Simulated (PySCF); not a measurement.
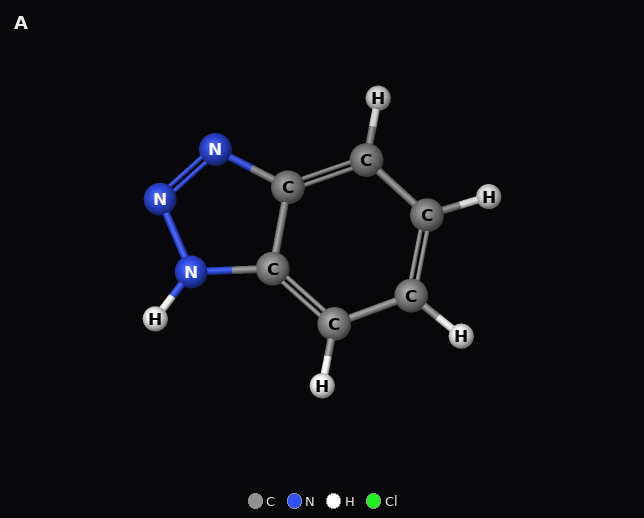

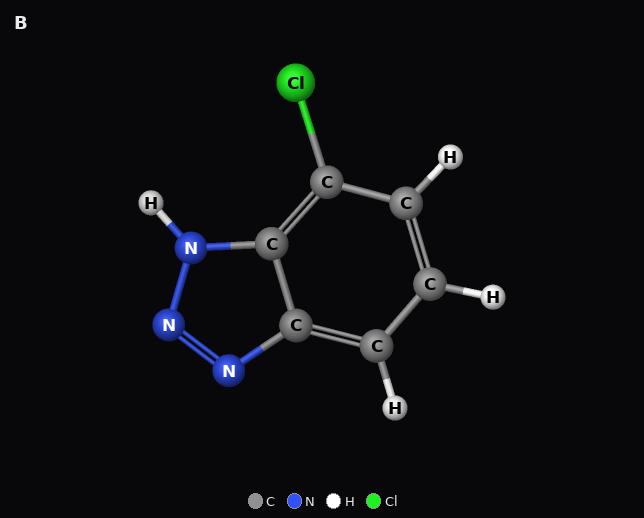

Two related species, optimised with GFN2-xTB; properties computed with PySCF 2.14.0. Both: charge 0, singlet.

### What are A and B?

A is C6H5N3 (c1ccc2[nH]nnc2c1), B is C6H4ClN3 (Clc1cccc2nn[nH]c12).

Compare them. With ωB97X-D/def2-SVPD: dipole moment (D), HOMO–LUMO gap (eV), HOMO energy (Kohn–Sham orbital) (eV), lowest vertical singlet excitation (eV), mean static polarisability (bohr³).

| quantity | A | B |
| --- | --- | --- |
| dipole moment (D) | 4.09 | 2.83 |
| HOMO–LUMO gap (eV) | 9.29 | 9.00 |
| HOMO energy (Kohn–Sham orbital) (eV) | −8.93 | −8.97 |
| lowest vertical singlet excitation (eV) | 5.09 | 5.01 |
| mean static polarisability (bohr³) | 86.0 | 100.7 |

Each is one conformer, and no frequency run is at hand to confirm it as a minimum.

Timing: 3 timed runs behind this (inputs of 14 atoms) took 54 to 80 s of wall time each, on one thread (processor not recorded).
